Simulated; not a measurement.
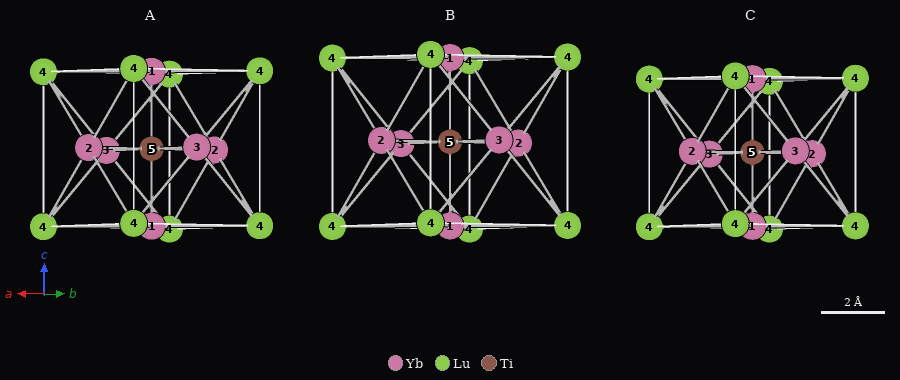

3 geometries from one relaxation of a crystal of Yb$_{3}$LuTi (a generated structure, set up in Pm-3m) (coarse preliminary run), in shuffled order. A ball-and-stick model of the cell of the calculation, seen from a free direction.

Computed with DFT PBE, scalar-relativistic, plane waves, PAW. Set-up: plane-wave cutoff 420 eV; k-point mesh 4 × 4 × 4; occupations gaussian; smearing width 0.1 eV; no spin polarisation; cell and atoms relaxed; force threshold 0.04 eV/Å; at most 70 steps.

Put them in the order of the run, from the start to the converged end.

Answer. C, A, B. They are steps 0, 1, 7, at +570 meV per atom, +221 meV per atom relative to the last. After 5 accepted moves (7 points after the start) the energy has fallen by 570 meV per atom. All forces vanish by symmetry, so only the cell relaxes. The pressure goes from 24.24 to 0.28 GPa. At 2 points the geometry stayed and the basis and grid were re-selected for the new cell (energy shift of 13.5 meV per atom at most each time). No atom moves by more than 0.005 Å relative to the cell. Cell: a = b = c 4.698 → 5.357 Å (+14.0 %). Volume +48.3 %. Some distances before and after: Yb1–Yb2 3.322 → 3.788 Å, Yb1–Lu4 3.322 → 3.788 Å, Yb1–Ti5 2.349 → 2.679 Å. The space group stays Pm-3m (No. 221). Cost: 35 s on 1 thread of Intel(R) Xeon(R) 6975P-C (Granite Rapids), on a shared host, peak memory 0.55 GiB.

Limits of the set-up: 4f states are treated without a Hubbard U.
